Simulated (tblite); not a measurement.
**Run report: BF3, frequency calculation**

System: BF3.
Method: GFN2-xTB harmonic vibrations, gas phase (tblite 0.8.0).

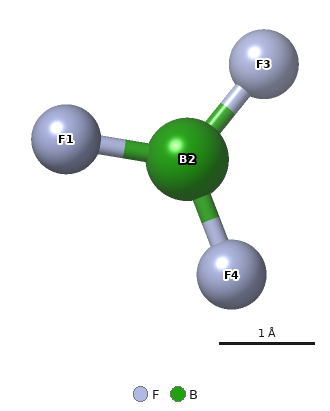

The structure (ball-and-stick view, seen on its broad side; atoms are numbered from 1 in the order of the input).

The input:
```
{"job": {"kind": "ir", "xc": "GFN2-xTB", "basis": "xTB"}, "charge": 0, "multiplicity": 1}
F      1.174811    -0.563352     0.044905
B      0.005117     0.002333    -0.011412
F     -1.069634    -0.728676    -0.051565
F     -0.089827     1.299241    -0.027636
```

The first line tells a small driver script what to run in tblite; the rest is the geometry in Å.

Run on 1 CPU thread, shared host.

Launched with:
```bash
OMP_NUM_THREADS=1 python <driver script> task.json out
```

Log:
```
mode    cm-1     km/mol
  1     403.6     28.19
  2     403.7     28.20
  3     515.8    174.82
  4     865.3      0.00
  5    1397.1    536.54
  6    1397.4    536.49
ZPE 29.805  H(298)-E 42.086  G(298)-E -34.747 kJ/mol  S 257.70 J/(mol K)
```

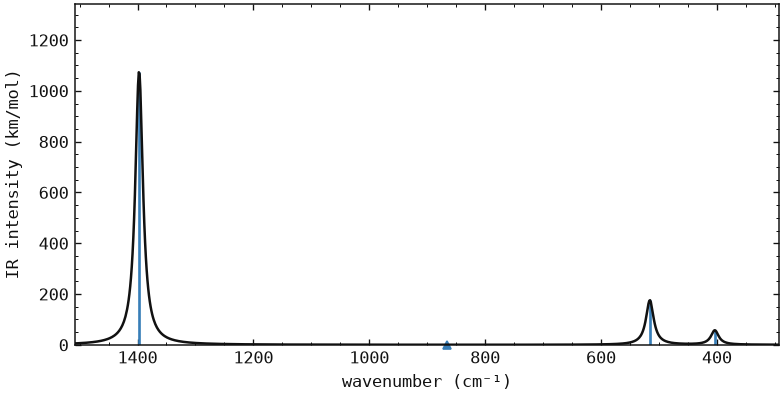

Harmonic infrared spectrum, unscaled: sticks (degenerate modes added up, dark ones marked on the axis) with a Lorentzian envelope of 16 cm⁻¹ full width, scaled to the tallest stick. 6 modes from 404 to 1397 cm⁻¹, none imaginary. The strongest line is at 1397 cm⁻¹ (1073 km/mol). All modes, in cm⁻¹ (km/mol): 404 (28), 404 (28), 516 (175), 865 (0.0), 1397 (537), 1397 (536).

Key numbers:

```csv
quantity,value
outcome,converged
total energy,−423.8042 eV
zero-point energy,7.1230 kcal/mol
peak memory,0.19 GiB
```

Run time: the GFN2-xTB harmonic vibrations run behind this (4 atoms in its input) needed 0.13 s (wall time) on one thread of Arm Neoverse N1. The machine was shared with other jobs, which can slow a run.
